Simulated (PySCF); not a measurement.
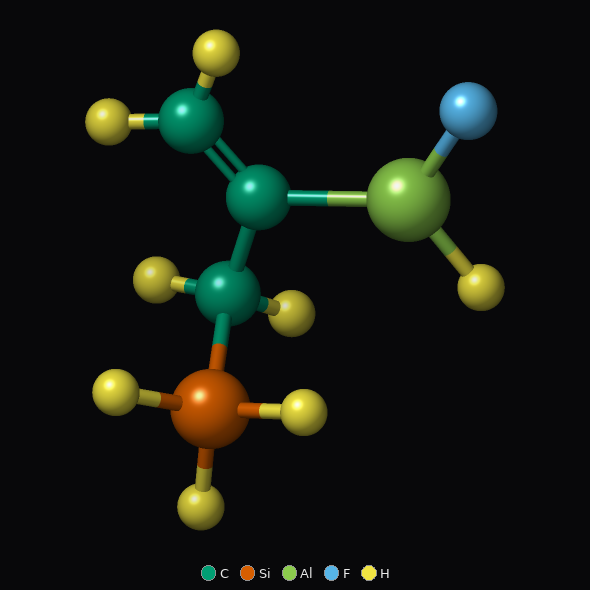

The computed structure is the end point of a GFN2-xTB optimisation. No frequency run is at hand to confirm it as a minimum. Method: PBE0/def2-SVPD, gas phase (PySCF 2.14.0). Excitations: vertical, linear response.

What is the brightest of the 8 lowest singlets?

Answer. 7.16 eV.

Estimate the LUMO energy (Kohn–Sham orbital).

Answer. −1.43 eV.

What is the dipole moment?

Answer. 2.24 D.

Give the lowest vertical singlet excitation at this level.

Answer. 5.15 eV.

The geometry is semi-empirical. Around Al, Si such bond lengths and angles can be off by a tenth of an ångström or more and by several degrees, and values that hang on the shape move with them.

Time and hardware: the TDDFT PBE0/def2-SVPD run behind this (14 atoms in its input) took 63 s of wall time on one thread of AMD EPYC, with a peak memory of 0.79 GiB. The host was shared with other jobs.
